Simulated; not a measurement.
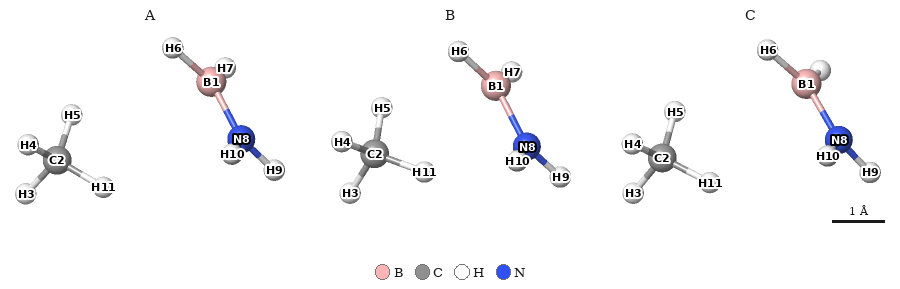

3 geometries from one relaxation of CH8BN, in shuffled order. The picture is a ball-and-stick view, seen at a tilt.

The run was meant to prepare an end point of a later path (reaction) calculation, from a guessed geometry; whether the relaxed structure still is that end point isn't judged here.

Method: RKS r2SCAN/6-31G*. (no spin polarisation; force threshold 0.03 eV/Å; at most 50 steps)

> Order the frames from highest to lowest energy.

B, C, A. They are steps 0, 2, 6, at +0.291 eV, +0.018 eV relative to the last. The largest move after the best rigid fit is that of H11, 0.55 Å. By element the largest moves are H 0.55 Å, C 0.39 Å, B 0.34 Å, N 0.33 Å. Among the contacts that change: B1–N8 1.468 → 1.394 Å, C2–H11 1.102 → 1.093 Å. The energy falls by 0.291 eV in 6 geometry steps. Largest force component: 2.5 eV/Å at the start, 0.016 eV/Å at the end. The run took 10 s on 1 thread of Intel(R) Xeon(R) 6975P-C (Granite Rapids) (shared host), peak memory 0.15 GiB.

Limits of the set-up: the start holds two separate molecules, 2.2 Å apart at their closest, whose relative position is a soft coordinate and is computed without a dispersion correction.
